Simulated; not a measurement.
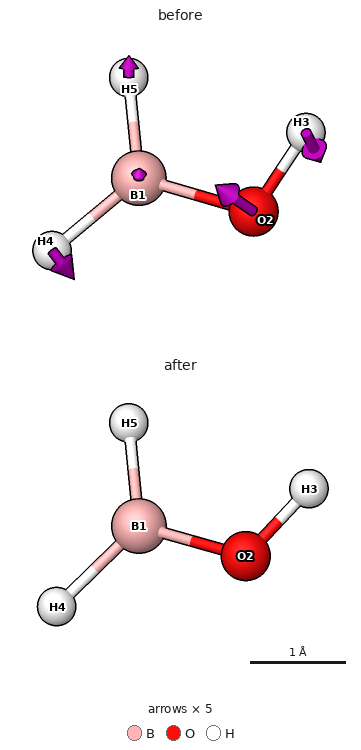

The structure of BH3O before (top) and after (bottom) a relaxation, at one scale. The purple arrows give the displacements, magnified 5 times.

The picture is a ball-and-stick view, seen from a free direction.

The run prepares the start of a later molecular dynamics calculation, from a guessed geometry.

Level of theory: RKS PBE/def2-SVPD.

Input file:
```yaml
crystal:
  periodic: [false, false, false]
  atoms:
    - { symbol: B, position_ang: [0.0, 0.0, 0.0] }
    - { symbol: O, position_ang: [0.0, 0.0, 1.41] }
    - { symbol: H, position_ang: [-0.9095, -0.2814, 1.7471] }
    - { symbol: H, position_ang: [1.0305, 0.0, -0.595] }
    - { symbol: H, position_ang: [-1.0305, 0.0, -0.595] }
basis:
  gaussian: { orbitals: def2-SVPD }
hamiltonian:
  xc: pbe
relax:
  f_tol: 0.02
  max_steps: 40
```

Launched with:
```bash
dft run input.yaml --threads 1 --pin off --max-ram 2048MiB --backend cpu --events-out ev --progress --plain --runs-dir out
```

> Describe what moved and what it gained.

After 4 accepted moves (5 points after the start) the energy has fallen by 0.156 eV. Largest force component: 1.9 eV/Å at the start, 0.002 eV/Å at the end. The line search rejected the trial step at point 1 of the run, counted from 0. The atom that moves furthest after the best rigid fit is O2 (0.13 Å). By element the largest moves are O 0.13 Å, H 0.11 Å, B 0.03 Å. Among the contacts that change: B1–O2 1.410 → 1.359 Å, O2–H3 1.010 → 0.973 Å, B1–H5 1.190 → 1.218 Å, B1–H4 1.190 → 1.213 Å. Among the angles between lasting bonds that change: B1–O2–H3 109.5° → 113.5°, O2–B1–H4 120.0° → 116.5°, H4–B1–H5 120.0° → 123.0°.

The PBE/def2-SVPD relaxation behind this (5 atoms in its input) needed 6.2 s (wall time) on one thread of Arm Neoverse V2, with a peak memory of 0.11 GiB. The host was shared with other jobs. The program was a development build.
